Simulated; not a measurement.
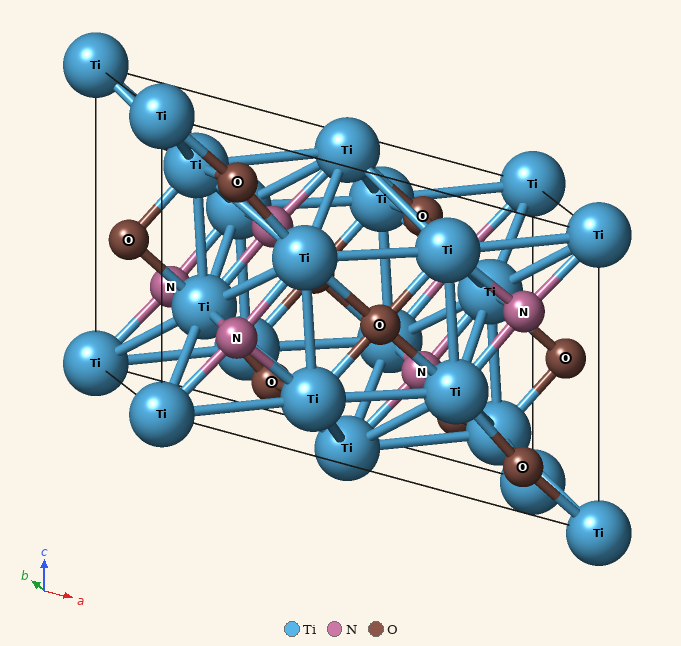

We look at a ball-and-stick model of the crystal slightly off an axis. Lines trace the edges of the conventional unit cell.

Ti₅N₂O₃, space group C2/m (No. 12), a = 9.432 Å, b = 4.121 Å, c = 5.973 Å, α = 90.00°, β = 109.20°, γ = 90.00°. The cell started as a structure type filled with these elements by a generator (whether the compound takes this form wasn't checked). Earlier steps of the study, as a rule a relaxation of our own, may have changed the cell and positions, so they can lie some per cent off the listed ones. It went into a calculation with the program.

This one geometry was computed with an electronic-structure code (DFT, plane waves, PAW) at three levels of theory: r2SCAN, PBE and LDA.

Question: Which level gives the highest pressure at this volume, and what does that say about its equilibrium volume?

Answer: Highest: PBE (0.0 GPa), which points to the largest equilibrium volume. Lowest, with the smallest volume: LDA (-13.3 GPa). Levels within 0.5 GPa of each other can't be told apart.

Question: How does the band gap change with the level of theory?

Answer: All levels give a metal.

Question: Collect the results in a table.

Answer:
| level | cutoff (eV) | k-mesh of the run's cell | gap (eV) | pressure (GPa) |
| --- | --- | --- | --- | --- |
| r2SCAN | 500 | 10×10×8 | metal | -3.3 |
| PBE | 420 | 10×10×8 | metal | 0.0 |
| LDA | 420 | 10×10×8 | metal | -13.3 |

Gaps are taken on the k-mesh, the band path or extra points of each run.

Wall-clock times with 10 atoms in the input: PBE single point, 52 s; LDA single point, 54 s; r2SCAN single point, 77 s. They ran on 4 threads of Intel Xeon 6975P-C (Granite Rapids). Launch command: `dft run input.yaml --threads 4 --pin off --max-ram 8192MiB --backend cpu --events-out ev --progress --plain --runs-dir out`. This isn't a like-for-like benchmark. The hosts were shared with other jobs. The program was a development build.
